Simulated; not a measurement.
# Run report: AlH2S2Cl, single-point calculation

- system: AlH2S2Cl, SMILES [SH][Al]([SH])[Cl]
- method: r2SCAN0/cc-pVDZ, RKS

The geometry comes from this level: PBE0-D4/def2-TZVP.

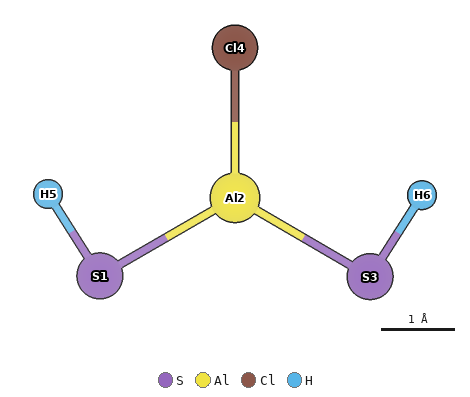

**Figure 1.** The input geometry (ball-and-stick view, seen on its broad side; atoms are numbered from 1 in the order of the input). Sticks mark near contacts. Bond lengths as drawn: Al–Cl 2.09 Å, Al–S 2.17 Å and H–S 1.34 to 1.35 Å.

### Input
```yaml
crystal:
  periodic: [false, false, false]
  atoms:
    - {symbol: S, position_ang: [-0.405100, 1.744300, -1.208200]}
    - {symbol: Al, position_ang: [0.006600, -0.011600, -0.008000]}
    - {symbol: S, position_ang: [1.212500, 0.182200, 1.781300]}
    - {symbol: Cl, position_ang: [-0.753100, -1.876800, -0.571500]}
    - {symbol: H, position_ang: [-1.135100, 1.031200, -2.084300]}
    - {symbol: H, position_ang: [1.116400, -1.133300, 2.044500]}
basis:
  gaussian: {orbitals: cc-pVDZ}
accuracy: high
output: {orbitals: {seedname: orbitals}}
hamiltonian: {xc: {name: r2SCAN0}}
```

Hardware: 1 thread of Intel Xeon @ 2.50GHz (Skylake/Cascade Lake), 32 GiB of memory available, shared host.

Launch command:
```bash
dft run run.yaml --threads 1 --pin off --max-ram 2610MiB --events-out events.jsonl --progress --plain --runs-dir runs
```

### What the program printed
```
Functional definition: r2SCAN0
  name "r2SCAN0"
  parameter a = 0.25
  parameter k0 = 0.174
  parameter k1 = 0.065
  parameter a1 = 4.9479
  exchange = (1 - a)*r2scan_x(k0 = k0, k1 = k1, a1 = a1) + a*exact_x
  correlation = r2scan_c
1843 factors; integrals over basis functions are off by at most 3.7e-9 eV
mean field evaluation 1: about -40823.0712 eV, gradient 1.9e1 eV
mean field evaluation 2: about -40823.2939 eV, gradient 1.7e1 eV
mean field evaluation 4: about -40824.1492 eV, gradient 3.3e-1 eV
mean field evaluation 8: about -40824.2742 eV, gradient 7.0e-2 eV
mean field evaluation 16: about -40824.2742 eV, gradient 9.7e-7 eV
mean field -40824.27417595 eV, -1500.2644042794 hartree, gradient 3.6e-8 eV, S^2 0.000000; 0 other end points of the search recorded, 0 dependent functions left out
reference -40824.27417654 eV, -1500.2644043009 hartree; 32, 32 occupied and 50, 50 virtual orbitals, 1843 factors
Total energy: -40824.27417654 eV, -1500.2644043009 hartree
```

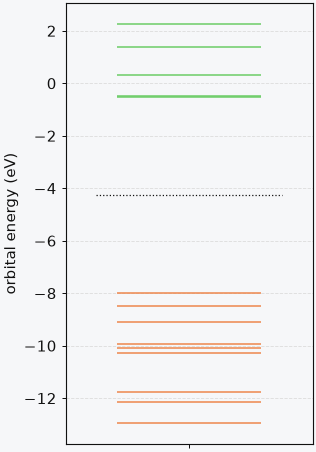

**Figure 2.** Orbital energies near the frontier; the dotted line parts filled from empty levels, and levels within 0.02 eV of each other stand side by side. Highest filled −8.00 eV, lowest empty −0.51 eV, 7.49 eV apart.

### Summary

| quantity | value |
| --- | --- |
| outcome | converged |
| total energy | −1500.264404 hartree |
| basis functions | 82 |
| SCF solution under orbital rotations | stable |
| HOMO | −8.00 eV |
| LUMO | −0.51 eV |
| wall time | 18 s |
| peak memory | 0.37 GiB |
